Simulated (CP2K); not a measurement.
# PBE/TZV2P-MOLOPT-PBE-GTH (core potential) run of CH2FNOSn (SMILES O=C=[N][SnH2][F])

Aim: the energy change on altering one bond length of CH2FNOSn at PBE/TZV2P-MOLOPT-PBE-GTH (core potential), from 2 runs. 

The results are computed with CP2K 2026.2.

1 further run of the same task is left out (set aside as unsound or not needed).

### Step 1. The molecule

The species is CH2FNOSn (7 atoms), meant as a singlet with charge 0. As SMILES, `O=C=[N][SnH2][F]`. The shape is that of a PBE0-D4/def2-TZVP optimisation. This is one conformer, not always the lowest.

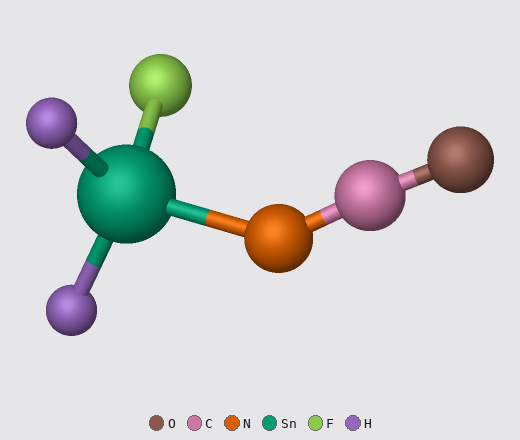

Viewed from a chosen angle; oxygen brown, carbon pink, nitrogen orange, tin teal, fluorine green, hydrogen purple.

### Step 2. A single-point energy at PBE/TZV2P-MOLOPT-PBE-GTH (core potential)

The input, gas.inp:

```
&GLOBAL
   PROJECT gas
   RUN_TYPE ENERGY
   PRINT_LEVEL MEDIUM
&END GLOBAL

&FORCE_EVAL
   METHOD QS
   &DFT
      BASIS_SET_FILE_NAME BASIS_MOLOPT_UZH
      POTENTIAL_FILE_NAME POTENTIAL_UZH
      ! Quickstep
      &QS
         METHOD GPW
         EPS_DEFAULT 1.0E-10
      &END QS
      ! real-space grids
      &MGRID
         CUTOFF 400
         REL_CUTOFF 50
         NGRIDS 4
      &END MGRID
      &POISSON
         PERIODIC NONE
         POISSON_SOLVER MULTIPOLE
      &END POISSON
      ! self-consistent field
      &SCF
         SCF_GUESS ATOMIC
         EPS_SCF 1.0E-06
         MAX_SCF 40
         &OT
            MINIMIZER CG
            PRECONDITIONER FULL_SINGLE_INVERSE
         &END OT
         &OUTER_SCF
            EPS_SCF 1.0E-06
            MAX_SCF 5
         &END OUTER_SCF
      &END SCF
      &XC
         &XC_FUNCTIONAL PBE
         &END XC_FUNCTIONAL
      &END XC
      &PRINT
         &MOMENTS
            PERIODIC F
            REFERENCE COM
            MAX_MOMENT 1
         &END MOMENTS
         &MO_CUBES
            NLUMO 3
            NHOMO -1
            WRITE_CUBE F
         &END MO_CUBES
         &HIRSHFELD OFF
         &END HIRSHFELD
      &END PRINT
   &END DFT
   ! structure
   &SUBSYS
      &CELL
         ABC 9.6 11.6 9.9
         PERIODIC NONE
      &END CELL
      &COORD
         O      4.134950     3.517300     3.795850
         C      4.235150     4.479800     4.443650
         N      4.335750     5.428400     5.176850
         Sn     4.514050     7.418200     5.045950
         F      3.479550     7.896600     3.507350
         H      3.738050     8.082700     6.392650
         H      6.120450     7.815100     4.684250
      &END COORD
      &KIND O
         BASIS_SET TZV2P-MOLOPT-PBE-GTH-q6
         POTENTIAL GTH-PBE-q6
      &END KIND
      &KIND C
         BASIS_SET TZV2P-MOLOPT-PBE-GTH-q4
         POTENTIAL GTH-PBE-q4
      &END KIND
      &KIND N
         BASIS_SET TZV2P-MOLOPT-PBE-GTH-q5
         POTENTIAL GTH-PBE-q5
      &END KIND
      &KIND Sn
         BASIS_SET TZV2P-MOLOPT-PBE-GTH-q14
         POTENTIAL GTH-PBE-q14
      &END KIND
      &KIND F
         BASIS_SET TZV2P-MOLOPT-PBE-GTH-q7
         POTENTIAL GTH-PBE-q7
      &END KIND
      &KIND H
         BASIS_SET TZV2P-MOLOPT-PBE-GTH-q1
         POTENTIAL GTH-PBE-q1
      &END KIND
   &END SUBSYS
&END FORCE_EVAL
```

Run with:

```console
$ OMP_NUM_THREADS=1 cp2k.psmp -i gas.inp > gas.out 2>&1
```

The program printed:

```text
CP2K| version string:                                       CP2K version 2026.2
 CP2K| Input file name                                                   gas.inp

 GLOBAL| Basis set file name                                    BASIS_MOLOPT_UZH
 GLOBAL| Potential file name                                       POTENTIAL_UZH
 GLOBAL| Coordinate file name                                      __STD_INPUT__
 GLOBAL| Method name                                                        CP2K
 GLOBAL| Project name                                                        gas
 GLOBAL| Run type                                                         ENERGY
 GLOBAL| FFT library                                                       FFTW3
 GLOBAL| Diagonalization library                                       ScaLAPACK
 GLOBAL| Global print level                                               MEDIUM
 GLOBAL| Total number of message passing processes                             1
 GLOBAL| Number of threads for this process                                    1
 GLOBAL| CPU model name                                                  UNKNOWN

 CELL| Volume [angstrom^3]:                                          1102.464000
 CELL| Vector a [angstrom]:       9.600     0.000     0.000   |a| =     9.600000
 CELL| Vector b [angstrom]:       0.000    11.600     0.000   |b| =    11.600000
 CELL| Vector c [angstrom]:       0.000     0.000     9.900   |c| =     9.900000
 CELL| Angle (b,c), alpha [degree]:                                    90.000000
 CELL| Angle (a,c), beta  [degree]:                                    90.000000
 CELL| Angle (a,b), gamma [degree]:                                    90.000000
 CELL| Numerically orthorhombic:                                             YES
 CELL| Periodicity                                                          NONE

 GENERATE|  Preliminary Number of Bonds generated:                             0
 GENERATE|  Achieved consistency in connectivity generation.

 PW_GRID| Information for grid number                                          1
 PW_GRID| Cutoff [a.u.]                                                     23.7
 PW_GRID| spherical cutoff:                                                   NO
 PW_GRID|   Bounds   1              0      49                Points:          50
 PW_GRID|   Bounds   2              0      49                Points:          50
 PW_GRID|   Bounds   3              0      49                Points:          50
 PW_GRID| Volume element (a.u.^3)  0.5952E-01     Volume (a.u.^3)      7439.7959
 PW_GRID| Grid span                                                    HALFSPACE

 DFT| Spin restricted Kohn-Sham (RKS) calculation                            RKS
 DFT| Multiplicity                                                             1
 DFT| Number of spin states                                                    1
 DFT| Charge                                                                   0
 DFT| Self-interaction correction (SIC)                                       NO
 DFT| Cutoffs: density                                              1.000000E-10
 DFT|          gradient                                             1.000000E-10
 DFT|          tau                                                  1.000000E-10
 DFT|          cutoff_smoothing_range                               0.000000E+00
 DFT| XC density smoothing                                                  NONE
 DFT| XC derivatives                                                          PW

 FUNCTIONAL| PBE:

 QS| Method:                                                                 GPW
 QS| Density plane wave grid type                        NON-SPHERICAL FULLSPACE
 QS| Number of grid levels:                                                    4
 QS| Density cutoff [a.u.]:                                                200.0
 QS| Multi grid cutoff [a.u.]: 1) grid level                               200.0
 QS|                           2) grid level                                66.7
 QS|                           3) grid level                                22.2
 QS|                           4) grid level                                 7.4
 QS| Grid level progression factor:                                          3.0
 QS| Relative density cutoff [a.u.]:                                        25.0
 QS| Interaction thresholds: eps_pgf_orb:                                1.0E-05
 QS|                         eps_filter_matrix:                          0.0E+00
 QS|                         eps_core_charge:                            1.0E-12
 QS|                         eps_rho_gspace:                             1.0E-10
 QS|                         eps_rho_rspace:                             1.0E-10
 QS|                         eps_gvg_rspace:                             1.0E-05
 QS|                         eps_ppl:                                    1.0E-02
 QS|                         eps_ppnl:                                   1.0E-07

 ATOMIC KIND INFORMATION

  1. Atomic kind: O                                     Number of atoms:       1

     Orbital Basis Set                                   TZV2P-MOLOPT-PBE-GTH-q6

       Number of orbital shell sets:                                           1
       Number of orbital shells:                                               9
       Number of primitive Cartesian functions:                                5
[... 199 lines left out ...]
  Step     Update method      Time    Convergence         Total energy    Change
[... 3 lines left out ...]
  Decoupling Energy:                                               0.0028496465
[... 3 lines left out ...]
  Decoupling Energy:                                               0.0004648360
[... 3 lines left out ...]
  Decoupling Energy:                                               0.0004068523
[... 3 lines left out ...]
  Decoupling Energy:                                               0.0001288588
[... 3 lines left out ...]
  Decoupling Energy:                                               0.0003185533
[... 3 lines left out ...]
  Decoupling Energy:                                               0.0001121241
[... 3 lines left out ...]
  Decoupling Energy:                                               0.0003459263
[... 3 lines left out ...]
  Decoupling Energy:                                               0.0004096206
[... 3 lines left out ...]
  Decoupling Energy:                                               0.0004172435
[... 3 lines left out ...]
  Decoupling Energy:                                               0.0003683779
[... 3 lines left out ...]
  Decoupling Energy:                                               0.0003701286
[... 3 lines left out ...]
  Decoupling Energy:                                               0.0004308487
[... 3 lines left out ...]
  Decoupling Energy:                                               0.0004973988
[... 3 lines left out ...]
  Decoupling Energy:                                               0.0005108879
[... 3 lines left out ...]
  Decoupling Energy:                                               0.0005066753
[... 3 lines left out ...]
  Decoupling Energy:                                               0.0005107959
[... 3 lines left out ...]
  Decoupling Energy:                                               0.0005160429
[... 3 lines left out ...]
  Decoupling Energy:                                               0.0005163017
[... 3 lines left out ...]
  Decoupling Energy:                                               0.0005115106
[... 3 lines left out ...]
  Decoupling Energy:                                               0.0004962627
[... 3 lines left out ...]
  Decoupling Energy:                                               0.0004855988
[... 3 lines left out ...]
  Decoupling Energy:                                               0.0004951367
[... 3 lines left out ...]
  Decoupling Energy:                                               0.0005070751
[... 3 lines left out ...]
  Decoupling Energy:                                               0.0005015570
[... 3 lines left out ...]
  Decoupling Energy:                                               0.0004897041
[... 3 lines left out ...]
  Decoupling Energy:                                               0.0004957501
[... 3 lines left out ...]
  Decoupling Energy:                                               0.0004983199
[... 3 lines left out ...]
  Decoupling Energy:                                               0.0004990743
[... 3 lines left out ...]
  Decoupling Energy:                                               0.0004945251
[... 3 lines left out ...]
  Decoupling Energy:                                               0.0004926741
[... 3 lines left out ...]
  Decoupling Energy:                                               0.0004937242
[... 3 lines left out ...]
  Decoupling Energy:                                               0.0004935839
[... 3 lines left out ...]
  Decoupling Energy:                                               0.0004933832
[... 3 lines left out ...]
  Decoupling Energy:                                               0.0004934827
[... 3 lines left out ...]
  Decoupling Energy:                                               0.0004934768
[... 3 lines left out ...]
  Decoupling Energy:                                               0.0004933789
[... 3 lines left out ...]
  Decoupling Energy:                                               0.0004933714
[... 3 lines left out ...]
  Decoupling Energy:                                               0.0004934778
[... 3 lines left out ...]
  Decoupling Energy:                                               0.0004934338
[... 13 lines left out ...]
  Core Hamiltonian energy:                                     74.33171930778339
[... 1 line left out ...]
  Exchange-correlation energy:                                -21.33990903926927
[... 3 lines left out ...]
  outer SCF iter =    1 RMS gradient =   0.13E-04 energy =       -124.6157337475
[... 11 lines left out ...]
  Step     Update method      Time    Convergence         Total energy    Change
  ------------------------------------------------------------------------------
  Decoupling Energy:                                               0.0004933516
     1 OT CG       0.80E-01    2.9     0.00004095      -124.6157338002 -5.27E-08
  Decoupling Energy:                                               0.0004933691
     - OT LS       0.14E+00    0.9                     -124.6157341375
  Decoupling Energy:                                               0.0004933823
     2 OT CG       0.14E+00    1.4     0.00002465      -124.6157342143 -4.14E-07
  Decoupling Energy:                                               0.0004935180
     - OT LS       0.13E+00    0.9                     -124.6157343468
  Decoupling Energy:                                               0.0004935037
     3 OT CG       0.13E+00    1.4     0.00001190      -124.6157343486 -1.34E-07
  Decoupling Energy:                                               0.0004934381
     - OT LS       0.99E-01    0.9                     -124.6157343714
  Decoupling Energy:                                               0.0004934522
     4 OT CG       0.99E-01    1.4     0.00000480      -124.6157343732 -2.46E-08
  Decoupling Energy:                                               0.0004934763
     - OT LS       0.14E+00    0.9                     -124.6157343785
  Decoupling Energy:                                               0.0004934873
     5 OT CG       0.14E+00    1.4     0.00000237      -124.6157343790 -5.82E-09
  Decoupling Energy:                                               0.0004934903
     - OT LS       0.12E+00    0.9                     -124.6157343801
  Decoupling Energy:                                               0.0004934897
     6 OT CG       0.12E+00    1.4     0.00000085      -124.6157343802 -1.14E-09

  *** SCF run converged in     6 steps ***

  Electronic density on regular grids:        -38.0000000589       -0.0000000589
  Core density on regular grids:               37.9999999979       -0.0000000021
  Total charge density on r-space grids:       -0.0000000610
  Total charge density g-space grids:          -0.0000000610

  Overlap energy of the core charge distribution:               0.00000389390205
  Self energy of the core charge distribution:               -254.24273533454868
  Core Hamiltonian energy:                                     74.33173659377188
  Hartree energy:                                              76.63516233558688
  Exchange-correlation energy:                                -21.33990186889525

  Total energy:                                              -124.61573438018311

  outer SCF iter =    2 RMS gradient =   0.85E-06 energy =       -124.6157343802
  outer SCF loop converged in   2 iterations or   90 steps

 !-----------------------------------------------------------------------------!
                     Mulliken Population Analysis

 #  Atom  Element  Kind  Atomic population                           Net charge
       1     O        1          6.576645                             -0.576645
       2     C        2          3.054164                              0.945836
       3     N        3          5.851789                             -0.851789
       4     Sn       4         12.828206                              1.171794
       5     F        5          7.514780                             -0.514780
       6     H        6          1.085905                             -0.085905
       7     H        6          1.088512                             -0.088512
 # Total charge                             38.000000                 -0.000000

 !-----------------------------------------------------------------------------!

 ELECTRIC/MAGNETIC MOMENTS
  Reference Point [Bohr]              8.21079687     12.81828029      8.97772485
  Charges
    Electronic=    -38.00000000    Core=    38.00000000    Total=    -0.00000000
  Dipoles are based on the traditional operator.
  Dipole moment [Debye]
    X=  0.1692755E+01 Y=  0.2344612E+01 Z=  0.2405849E+01  Total=      3.7617460

  Eigenvalues of the occupied subspace spin            1
 ---------------------------------------------
      -1.06915681     -1.02324291     -1.00896388     -1.00403122
      -1.00107720     -1.00030042     -0.97368486     -0.84974628
      -0.53824983     -0.45196590     -0.41975290     -0.41559838
      -0.40934866     -0.36497153     -0.36206912     -0.33282217
      -0.31595089     -0.27561095     -0.26533785
 Fermi Energy [eV] :   -7.220210

  Using OT eigensolver for additional unoccupied orbitals spin            1
  Lowest Eigenvalues of the unoccupied subspace spin            1
 -----------------------------------------------------
 OT| Eigensolver reached convergence in 59 iterations
      -0.07833842     -0.05620226     -0.03894283

 HOMO - LUMO gap [eV] :    5.088513

 ENERGY| Total FORCE_EVAL ( QS ) energy [hartree]           -124.615734380183113

 MEMORY| Estimated peak process memory [MiB]                                 865

 -------------------------------------------------------------------------------
 ----                             MULTIGRID INFO                            ----
 -------------------------------------------------------------------------------
 count for grid        1:         165141          cutoff [a.u.]          200.00
 count for grid        2:          82641          cutoff [a.u.]           66.67
 count for grid        3:          42726          cutoff [a.u.]           22.22
 count for grid        4:          15931          cutoff [a.u.]            7.41
 total gridlevel count  :         306439

 -------------------------------------------------------------------------------
 -                                                                             -
 -                                T I M I N G                                  -
 -                                                                             -
 -------------------------------------------------------------------------------
 SUBROUTINE                       CALLS  ASD         SELF TIME        TOTAL TIME
                                MAXIMUM       AVERAGE  MAXIMUM  AVERAGE  MAXIMUM
 CP2K                                 1  1.0    0.114    0.114  107.304  107.304
 qs_energies                          1  2.0    0.000    0.000  106.708  106.708
 scf_env_do_scf                       1  3.0    0.000    0.000  105.957  105.957
 scf_env_do_scf_inner_loop           90  4.0    0.007    0.007  103.280  103.280
 qs_ks_update_qs_env                 92  5.0    0.001    0.001   87.572   87.572
 rebuild_ks_matrix                   90  6.0    0.000    0.000   87.564   87.564
 qs_ks_build_kohn_sham_matrix        90  7.0    0.010    0.010   87.564   87.564
 qs_vxc_create                       90  8.0    0.002    0.002   73.658   73.658
 xc_rho_set_and_dset_create          90 10.0    0.460    0.460   58.502   58.502
 fft_wrap_pw1pw2                   1140 10.1    0.019    0.019   45.673   45.673
 xc_vxc_pw_create                    46  9.0    0.444    0.444   45.162   45.162
 fft_wrap_pw1pw2_200                729 11.7    0.201    0.201   43.872   43.872
 xc_functional_eval                  90 11.0    0.001    0.001   43.310   43.310
 pbe_lda_eval                        90 12.0   43.310   43.310   43.310   43.310
 fft3d_s                           1141 12.1   29.598   29.598   29.610   29.610
 -------------------------------------------------------------------------------

 -------------------------------------------------------------------------------
```

It took 1.8 min on 1 thread of Arm Neoverse V1, shared host; peak memory 0.84 GiB.

[end of part 1 of 2]
